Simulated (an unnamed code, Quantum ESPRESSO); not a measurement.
# honeycomb GaP, layer by layer, part 2 of 8

What does each added layer of honeycomb GaP bring in screening, and what does it do to the gap?

Quantum ESPRESSO 7.5; plane-wave DFT, LDA, GBRV ultrasoft pseudopotentials; geometry by the unnamed code with PAW datasets.

So far: The starting structure; Relaxation with the unnamed code, 1 layer.

### 3. Self-consistent run, 1 layer: no field

The zero-field run is the reference. tefield and dipfield are on already, so that all runs share k-points and boundary.

Level of this step: plane-wave DFT, LDA, GBRV ultrasoft pseudopotentials (Quantum ESPRESSO 7.5).

File n1.f0.in:

```
&control
  prefix = 'n1.f0'
  outdir = './out'
  pseudo_dir = './pseudo'
  calculation = 'scf'
  tprnfor = .true.
  tefield = .true.
  dipfield = .true.
/
&system
  ibrav = 0
  nat = 2
  ntyp = 2
  ecutwfc = 40
  ecutrho = 200
  occupations = 'smearing'
  smearing = 'fd'
  degauss = 0.004
  edir = 3
  emaxpos = 0.97
  eopreg = 0.04
  eamp = 0.0
  nbnd = 16
/
&electrons
  conv_thr = 1e-09
  mixing_beta = 0.4
  electron_maxstep = 120
  mixing_mode = 'plain'
/
ATOMIC_SPECIES
  P   30.9738  p_lda_v1.5.uspp.F.UPF
  Ga  69.7230  ga_lda_v1.4.uspp.F.UPF
CELL_PARAMETERS angstrom
  3.89643134619042 0.00000000000000 -0.00000000000000
  -1.94821567309521 3.37440852990290 -0.00000000000000
  -0.00000000000000 -0.00000000000000 17.40000000000000
ATOMIC_POSITIONS crystal
  P   0.666666666667 0.333333333333 0.488906802612
  Ga  0.333333333333 0.666666666667 0.511093197388
K_POINTS automatic
  6 6 1 0 0 0
```

Command:

```sh
OMP_NUM_THREADS=1 mpirun -n 2 pw.x -nk 2 -in n1.f0.in > n1.f0.out
```

The log of the run:

```text
Program PWSCF v.7.5 starts
[citation notice left out]

     Parallel version (MPI & OpenMP), running on       2 processor cores
     Number of MPI processes:                 2
     Threads/MPI process:                     1

     MPI processes distributed on     1 nodes
[...]
Current dimensions of program PWSCF are:
     Max number of different atomic species (ntypx) = 10
     Max number of k-points (npk) =  40000
     Max angular momentum in pseudopotentials (lmaxx) =  4
     Presently no symmetry can be used with electric field

     K-points division:     npool     =       2
     Subspace diagonalization in iterative solution of the eigenvalue problem:
     a serial algorithm will be used

     G-vector sticks info
     --------------------
     sticks:   dense  smooth     PW     G-vecs:    dense   smooth      PW
     Sum         745     595    199                73829    52723    9753

     Using Slab Decomposition

     bravais-lattice index     =            0
     lattice parameter (alat)  =       7.3632  a.u.
     unit-cell volume          =    1543.8693 (a.u.)^3
     number of atoms/cell      =            2
     number of atomic types    =            2
     number of electrons       =        24.00
     number of Kohn-Sham states=           16
     kinetic-energy cutoff     =      40.0000  Ry
     charge density cutoff     =     200.0000  Ry
     scf convergence threshold =      1.0E-09
     mixing beta               =       0.4000
     number of iterations used =            8  plain     mixing
     Exchange-correlation=  SLA  PZ   NOGX NOGC
                           (   1   1   0   0   0   0   0)

     celldm(1)=   7.363188  celldm(2)=   0.000000  celldm(3)=   0.000000
     celldm(4)=   0.000000  celldm(5)=   0.000000  celldm(6)=   0.000000

     crystal axes: (cart. coord. in units of alat)
               a(1) = (   1.000000   0.000000  -0.000000 )
               a(2) = (  -0.500000   0.866025  -0.000000 )
               a(3) = (  -0.000000  -0.000000   4.465625 )

     reciprocal axes: (cart. coord. in units 2 pi/alat)
               b(1) = (  1.000000  0.577350  0.000000 )
               b(2) = (  0.000000  1.154701  0.000000 )
               b(3) = (  0.000000  0.000000  0.223933 )

     PseudoPot. # 1 for P  read from file:
     ./pseudo/p_lda_v1.5.uspp.F.UPF
     Pseudo is Ultrasoft + core correction, Zval =  5.0
     Generated by new atomic code, or converted to UPF format
     Using radial grid of  903 points,  6 beta functions with:
                l(1) =   0
                l(2) =   0
                l(3) =   1
                l(4) =   1
                l(5) =   2
                l(6) =   2
     Q(r) pseudized with  8 coefficients,  rinner =    1.300   1.300   1.300
                                                       1.300   1.300

     PseudoPot. # 2 for Ga read from file:
     ./pseudo/ga_lda_v1.4.uspp.F.UPF
     Pseudo is Ultrasoft + core correction, Zval = 19.0
     Generated by new atomic code, or converted to UPF format
     Using radial grid of  871 points,  6 beta functions with:
                l(1) =   0
                l(2) =   0
                l(3) =   1
                l(4) =   1
                l(5) =   2
                l(6) =   2
     Q(r) pseudized with  8 coefficients,  rinner =    1.250   1.250   1.250
                                                       1.250   1.250

     atomic species   valence    mass     pseudopotential
     P                 5.00    30.97380     P ( 1.00)
     Ga               19.00    69.72300     Ga( 1.00)

     No symmetry found

   Cartesian axes

     site n.     atom                  positions (alat units)
         1        P      tau(   1) = (   0.5000000   0.2886751   2.1832743  )
         2        Ga     tau(   2) = (  -0.0000000   0.5773503   2.2823504  )

     number of k points=    20  Fermi-Dirac smearing, width (Ry)=  0.0040
                       cart. coord. in units 2pi/alat
        k(    1) = (   0.0000000   0.0000000   0.0000000), wk =   0.0555556
        k(    2) = (   0.0000000   0.1924501   0.0000000), wk =   0.1111111
        k(    3) = (   0.0000000   0.3849002   0.0000000), wk =   0.1111111
        k(    4) = (   0.0000000  -0.5773503   0.0000000), wk =   0.0555556
        k(    5) = (   0.1666667   0.0962250   0.0000000), wk =   0.1111111
        k(    6) = (   0.1666667   0.2886751   0.0000000), wk =   0.1111111
        k(    7) = (   0.1666667   0.4811252   0.0000000), wk =   0.1111111
        k(    8) = (   0.1666667  -0.4811252   0.0000000), wk =   0.1111111
        k(    9) = (   0.1666667  -0.2886751   0.0000000), wk =   0.1111111
        k(   10) = (   0.1666667  -0.0962250   0.0000000), wk =   0.1111111
[...]
k(   20) = (  -0.5000000  -0.8660254   0.0000000), wk =   0.0555556

     Dense  grid:    73829 G-vectors     FFT dimensions: (  36,  36, 150)

     Smooth grid:    52723 G-vectors     FFT dimensions: (  30,  30, 135)

     Initial potential from superposition of free atoms

     starting charge      22.9999, renormalised to      24.0000

     negative rho (up, down):  2.480E-03 0.000E+00

     Adding external electric field

     Computed dipole along edir(3) :
        Dipole                0.1585 Ry au,          0.4029 Debye
        Dipole field          0.0013 Ry au,

        Potential amp.       -0.0814 Ry
        Total length         31.5660 bohr

     Starting wfcs are   16 randomized atomic wfcs

     Self-consistent Calculation

     iteration #  1     ecut=    40.00 Ry     beta= 0.40
     Davidson diagonalization with overlap
     ethr =  1.00E-02,  avg # of iterations =  8.4

     negative rho (up, down):  9.499E-04 0.000E+00

     Adding external electric field

     Computed dipole along edir(3) :
        Dipole                0.3073 Ry au,          0.7811 Debye
        Dipole field          0.0025 Ry au,

        Potential amp.       -0.1579 Ry
        Total length         31.5660 bohr

     total energy              =    -427.46802791 Ry
     estimated scf accuracy    <       7.38540285 Ry

     iteration #  2     ecut=    40.00 Ry     beta= 0.40
[...]
negative rho (up, down):  7.422E-04 0.000E+00

[...]
Dipole               -0.1089 Ry au,         -0.2768 Debye
[...]
total energy              =    -430.39429311 Ry
     estimated scf accuracy    <       1.17278972 Ry

     iteration #  3     ecut=    40.00 Ry     beta= 0.40
[...]
negative rho (up, down):  5.638E-04 0.000E+00

[...]
Dipole                0.0853 Ry au,          0.2168 Debye
[...]
total energy              =    -430.50950890 Ry
     estimated scf accuracy    <       0.13690266 Ry

     iteration #  4     ecut=    40.00 Ry     beta= 0.40
[...]
negative rho (up, down):  5.263E-04 0.000E+00

[...]
Dipole                0.1165 Ry au,          0.2960 Debye
[...]
total energy              =    -430.49600514 Ry
     estimated scf accuracy    <       0.03831935 Ry

     iteration #  5     ecut=    40.00 Ry     beta= 0.40
[...]
negative rho (up, down):  4.820E-04 0.000E+00

[...]
Dipole                0.0971 Ry au,          0.2469 Debye
[...]
total energy              =    -430.50681952 Ry
     estimated scf accuracy    <       0.00124579 Ry

     iteration #  6     ecut=    40.00 Ry     beta= 0.40
[...]
negative rho (up, down):  4.428E-04 0.000E+00

[...]
Dipole                0.0972 Ry au,          0.2470 Debye
[...]
total energy              =    -430.50624415 Ry
     estimated scf accuracy    <       0.00126004 Ry

     iteration #  7     ecut=    40.00 Ry     beta= 0.40
[...]
negative rho (up, down):  4.169E-04 0.000E+00

[...]
Dipole                0.0961 Ry au,          0.2444 Debye
[...]
total energy              =    -430.50663092 Ry
     estimated scf accuracy    <       0.00004835 Ry

     iteration #  8     ecut=    40.00 Ry     beta= 0.40
[...]
negative rho (up, down):  4.010E-04 0.000E+00

[...]
Dipole                0.0967 Ry au,          0.2458 Debye
[...]
total energy              =    -430.50665439 Ry
     estimated scf accuracy    <       0.00000177 Ry

     iteration #  9     ecut=    40.00 Ry     beta= 0.40
[...]
negative rho (up, down):  3.906E-04 0.000E+00

[...]
Dipole                0.0964 Ry au,          0.2451 Debye
[...]
total energy              =    -430.50665547 Ry
     estimated scf accuracy    <       0.00000038 Ry

     iteration # 10     ecut=    40.00 Ry     beta= 0.40
[...]
negative rho (up, down):  3.842E-04 0.000E+00

[...]
Dipole                0.0966 Ry au,          0.2456 Debye
[...]
total energy              =    -430.50665560 Ry
     estimated scf accuracy    <       0.00000033 Ry

     iteration # 11     ecut=    40.00 Ry     beta= 0.40
[...]
negative rho (up, down):  3.802E-04 0.000E+00

[...]
Dipole                0.0966 Ry au,          0.2456 Debye
[...]
total energy              =    -430.50665566 Ry
     estimated scf accuracy    <          5.4E-09 Ry

     iteration # 12     ecut=    40.00 Ry     beta= 0.40
[...]
negative rho (up, down):  3.742E-04 0.000E+00

[...]
Dipole                0.0966 Ry au,          0.2456 Debye
[...]
End of self-consistent calculation

          k = 0.0000 0.0000 0.0000 (  6637 PWs)   bands (ev):

   -97.0002 -96.9059 -96.9059 -17.9085 -17.8287 -17.8287 -17.7437 -17.7437
   -14.3624  -5.6459  -3.8172  -3.8172  -1.8719   0.4956   1.4163   1.4163

          k = 0.0000 0.1925 0.0000 (  6611 PWs)   bands (ev):

   -97.0001 -96.9058 -96.9058 -17.9038 -17.8259 -17.8170 -17.7481 -17.7429
   -14.0797  -6.0669  -5.1221  -4.2893  -0.6600   0.6334   1.6739   2.3414

          k = 0.0000 0.3849 0.0000 (  6613 PWs)   bands (ev):

   -97.0002 -96.9058 -96.9057 -17.9080 -17.8101 -17.7960 -17.7561 -17.7385
   -13.3018  -8.3668  -4.9878  -4.4256  -0.9965  -0.0087   2.3340   3.4272

          k = 0.0000-0.5774 0.0000 (  6576 PWs)   bands (ev):

   -97.0002 -96.9058 -96.9055 -17.9140 -17.8004 -17.7877 -17.7590 -17.7340
   -12.6499  -9.5907  -5.2693  -3.7627  -1.4003  -0.8209   3.4668   4.1024

          k = 0.1667 0.0962 0.0000 (  6611 PWs)   bands (ev):

   -97.0001 -96.9058 -96.9058 -17.9038 -17.8259 -17.8170 -17.7481 -17.7429
   -14.0797  -6.0669  -5.1221  -4.2893  -0.6600   0.6334   1.6739   2.3416

          k = 0.1667 0.2887 0.0000 (  6615 PWs)   bands (ev):

   -97.0002 -96.9058 -96.9058 -17.9014 -17.8211 -17.7988 -17.7536 -17.7411
   -13.5411  -7.6408  -5.3158  -4.6484  -0.0001   0.9640   1.4748   2.3961

[...]
the Fermi energy is    -2.5777 ev

!    total energy              =    -430.50665567 Ry
     estimated scf accuracy    <          5.4E-10 Ry
     smearing contrib. (-TS)   =      -0.00000001 Ry
     internal energy E=F+TS    =    -430.50665565 Ry

     The total energy is F=E-TS. E is the sum of the following terms:
     one-electron contribution =   -1069.80628579 Ry
     hartree contribution      =     533.57735919 Ry
     xc contribution           =     -53.53932094 Ry
     ewald contribution        =     159.26151587 Ry
     electric field correction =       0.00007602 Ry

     convergence has been achieved in  12 iterations

     negative rho (up, down):  3.742E-04 0.000E+00

     Forces acting on atoms (cartesian axes, Ry/au):

     atom    1 type  1   force =    -0.00000184   -0.00000074    0.00515468
     atom    2 type  2   force =     0.00000184    0.00000074   -0.00515468

     Total force =     0.007290     Total SCF correction =     0.000006

[...]
=------------------------------------------------------------------------------=
   JOB DONE.
=------------------------------------------------------------------------------=
[key lines of the parts left out:]
Dipole field          0.0008 Ry au,
```

Read from the output:

| Quantity | Value |
| --- | --- |
| free energy | -5857.3414 eV |
| Fermi energy | -2.578 eV |
| dipole along the normal | 0.05113 e·Å |
| valence top, on the run's zero | -3.321 eV |
| conduction bottom, on the run's zero | -1.872 eV |
| gap by band count | 1.449 eV |

The run needed 12 iterations to bring the estimated error under 1e-09 Ry; the largest force on any atom, held or free, is 0.13 eV/Å.

### 4. Potential by pp.x, 1 layer

The vacuum level is read from the electrostatic potential (plot_num = 11), averaged over planes.

File n1.f0.pot.in:

```
&inputpp
  prefix = 'n1.f0'
  outdir = './out'
  filplot = 'n1.f0.pot.dat'
  plot_num = 11
/
```

Command:

```sh
OMP_NUM_THREADS=1 mpirun -n 2 pp.x -in n1.f0.pot.in > n1.f0.pot.out
```

The log of the run:

```text
[banner, memory and clock lines left out]
Program POST-PROC v.7.5 starts

          URL

     ./out/n1.f0.save/

     IMPORTANT: XC functional enforced from input :
     Exchange-correlation= PZ
                           (   1   1   0   0   0   0   0)
     Any further DFT definition will be discarded
     Please, verify this is what you really want

     negative rho (up, down):  3.742E-04 0.000E+00

     Adding external electric field

     Computed dipole along edir(3) :
        Dipole                0.0966 Ry au,          0.2456 Debye
        Dipole field          0.0008 Ry au,

        Potential amp.       -0.0497 Ry
        Total length         31.5660 bohr

     Calling punch_plot, plot_num =  11

     Adding external electric field

     Computed dipole along edir(3) :
        Dipole                0.0966 Ry au,          0.2456 Debye
        Dipole field          0.0008 Ry au,

        Potential amp.       -0.0497 Ry
        Total length         31.5660 bohr

     Writing data to file  n1.f0.pot.dat
     Message from routine chdens:
     namelist plot not found or invalid, exiting
```

Read from the output:

* slope of the potential above: 4.42e-5 eV/Å
* upper vacuum line continued to the top atoms, over the valence top: 5.214 eV
* slope of the potential below: -2.77e-5 eV/Å
* lower vacuum line continued to the bottom atoms, over the valence top: 5.918 eV
* vacuum level at the upper face over the valence top of the mesh: 5.214 eV
* vacuum level at the lower face over the valence top of the mesh: 5.918 eV

Electrostatic potential energy of an electron, with the sawtooth; zero at the highest filled level of the SCF mesh. Table of potential energy, planar mean by z:

```tsv
z (Å)	potential energy, planar mean (eV)
0	5.74
1	5.92
2	5.92
3	5.92
4	5.92
5	5.92
6	5.88
7	5.27
8	-3.65
9	-11.6
10	3.39
11	5.09
12	5.21
13	5.21
14	5.21
15	5.21
16	5.21
17	5.34
```

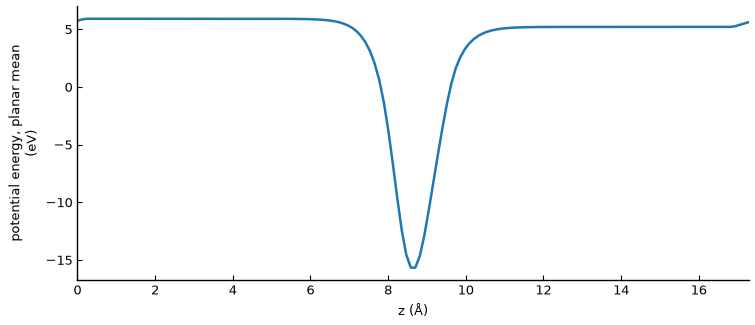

Potential energy, planar mean against z.

### 5. Self-consistent run, 1 layer: field 0.1 V/Å

eamp is the field in Hartree atomic units (1 a.u. = 51.42 V/Å). With dipfield on, it is the field in the vacuum beside an isolated sheet. The run starts from the density of the one before.

n1.f1.in is the input of step 3 with these lines changed:

```diff
@@ -1,3 +1,3 @@
 &control
-  prefix = 'n1.f0'
+  prefix = 'n1.f1'
   outdir = './out'
@@ -21,3 +21,3 @@
   eopreg = 0.04
-  eamp = 0.0
+  eamp = 0.00194469
   nbnd = 16
@@ -29,2 +29,3 @@
   mixing_mode = 'plain'
+  startingpot = 'file'
 /
```

Command:

```sh
cp -r out/n1.f0.save out/n1.f1.save
OMP_NUM_THREADS=1 mpirun -n 2 pw.x -nk 2 -in n1.f1.in > n1.f1.out
```

The log of the run:

```text
[banner, memory and clock lines left out]
Program PWSCF v.7.5 starts
[...]
number of electrons       =        24.00
     number of Kohn-Sham states=           16
     kinetic-energy cutoff     =      40.0000  Ry
     charge density cutoff     =     200.0000  Ry
[...]
number of k points=    20  Fermi-Dirac smearing, width (Ry)=  0.0040
[...]
Dense  grid:    73829 G-vectors     FFT dimensions: (  36,  36, 150)
[...]
The initial density is read from file :
[...]
negative rho (up, down):  3.742E-04 0.000E+00
[...]
Starting wfcs are   16 randomized atomic wfcs
[...]
negative rho (up, down):  3.740E-04 0.000E+00
[...]
estimated scf accuracy    <       0.00113966 Ry
[...]
negative rho (up, down):  3.741E-04 0.000E+00
[...]
estimated scf accuracy    <       0.00069580 Ry
[...]
negative rho (up, down):  3.743E-04 0.000E+00
[...]
estimated scf accuracy    <       0.00000315 Ry
[...]
negative rho (up, down):  3.745E-04 0.000E+00
[...]
estimated scf accuracy    <       0.00000061 Ry
[...]
negative rho (up, down):  3.746E-04 0.000E+00
[...]
estimated scf accuracy    <       0.00000002 Ry
[...]
negative rho (up, down):  3.746E-04 0.000E+00
[...]
estimated scf accuracy    <          2.3E-09 Ry
[...]
negative rho (up, down):  3.746E-04 0.000E+00
[...]
Computed dipole along edir(3) :
        Dipole                0.1383 Ry au,          0.3516 Debye
        Dipole field          0.0011 Ry au,
        E field amplitude [Ha a.u.]:  1.9447E-03
        Potential amp.        0.0517 Ry
        Total length         31.5660 bohr
[...]
the Fermi energy is    -2.5635 ev
!    total energy              =    -430.50711251 Ry
     estimated scf accuracy    <          3.6E-10 Ry
     smearing contrib. (-TS)   =      -0.00000001 Ry
     internal energy E=F+TS    =    -430.50711249 Ry
[...]
one-electron contribution =   -1069.79241011 Ry
     hartree contribution      =     533.56387120 Ry
     xc contribution           =     -53.53970720 Ry
     ewald contribution        =     159.26151587 Ry
     electric field correction =      -0.00038225 Ry
     convergence has been achieved in   7 iterations
     negative rho (up, down):  3.746E-04 0.000E+00
[...]
Total force =     0.006564     Total SCF correction =     0.000146
[...]
```

Numbers from this step:

* free energy: -5857.3477 eV
* Fermi energy: -2.563 eV
* dipole along the normal: 0.07320 e·Å
* valence top, on the run's zero: -3.307 eV
* conduction bottom, on the run's zero: -1.858 eV
* gap by band count: 1.450 eV

### 6. Potential by pp.x, 1 layer

File n1.f1.pot.in:

```
&inputpp
  prefix = 'n1.f1'
  outdir = './out'
  filplot = 'n1.f1.pot.dat'
  plot_num = 11
/
```

Command:

```sh
OMP_NUM_THREADS=1 mpirun -n 2 pp.x -in n1.f1.pot.in > n1.f1.pot.out
```

Numbers from this step:

* slope of the potential above: 0.1000 eV/Å
* upper vacuum line continued to the top atoms, over the valence top: 5.081 eV
* slope of the potential below: 0.09997 eV/Å
* lower vacuum line continued to the bottom atoms, over the valence top: 6.050 eV

The slope in the vacuum is 0.100 eV/Å for an applied 0.10 V/Å, as it should be.

[end of part 2 of 8]

[Logs are printed without paths, hosts, clocks, repeated set-up lines and the standing remarks that a program may print on its own settings, such as how far it seeks lower states.]

[Hosts, paths, dates, database ids (printed as entryN), source tags and the programs' standing remarks are cut or masked in the printed files.]

[Maps of the electrostatic potential energy from the unnamed code leave out the sawtooth potential of an applied field or a dipole correction, so their vacuum need not be flat; planar profiles and work functions include it.]
